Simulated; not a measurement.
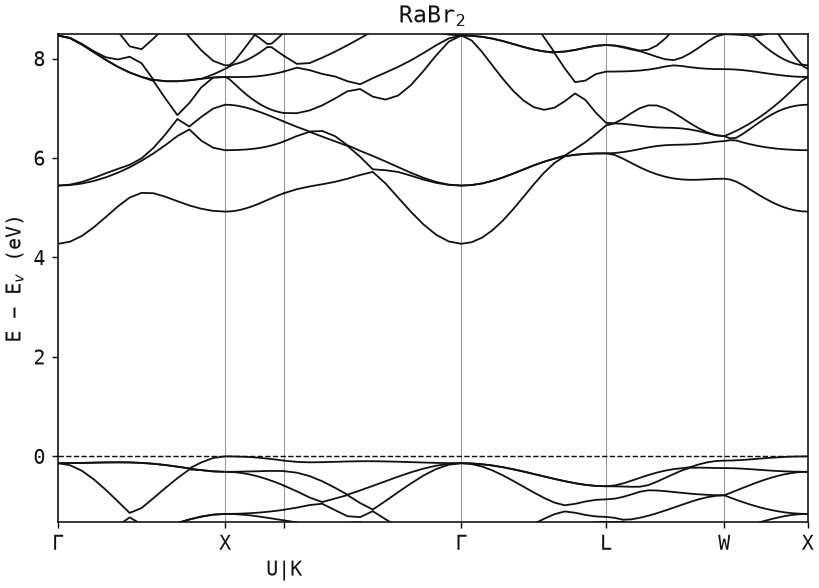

Band structure. Energies are counted from the top of the valence band.

Question: Which Bravais lattice do the labels of the path belong to?

Answer: A face-centred cubic lattice: the path Γ–X–U|K–Γ–L–W–X runs through the special points of its Brillouin zone.

System: RaBr₂, space group Fm-3m, 3 atoms in the cell, fluorite type.

```xyz
3
Lattice="0.0000 3.8872 3.8872 3.8872 0.0000 3.8872 3.8872 3.8872 0.0000" Properties=species:S:1:pos:R:3 pbc="T T T"
Ra    0.0000    0.0000    0.0000
Br    1.9436    1.9436    1.9436
Br    5.8308    5.8308    5.8308
```

DFT PBEsol, scalar-relativistic, plane waves, PAW, no spin polarisation, 6×6×6 k mesh, 600 eV cutoff, Gaussian smearing of 0.05 eV.

Question: Is there a gap? Give its size, its kind and where the band edges lie.

Answer: The material is gapped. The gap along this path is 4.28 eV and indirect, from the valence-band top at X to the conduction-band bottom at Γ; the smallest direct gap is 4.41 eV, at Γ.

Question: How much do the top valence band and the lowest conduction band disperse along the path?

Answer: The top valence band spans 0.6 eV and the lowest conduction band 1.8 eV.

The structure was built from a prototype or by substitution, so it need not be a known phase. Spin-orbit coupling is left out, which matters for Ra.

Run time: a run of the PBEsol single point behind this (3 atoms in its input) took 4.9 s of wall time on 4 threads of Arm Neoverse V2, with a peak memory of 0.74 GiB. Launch command: `dft run input.yaml --threads 4 --pin off --max-ram 4096MiB --backend cpu --events-out ev --progress --plain --runs-dir out`. The host was shared with other jobs. The program was a development build.
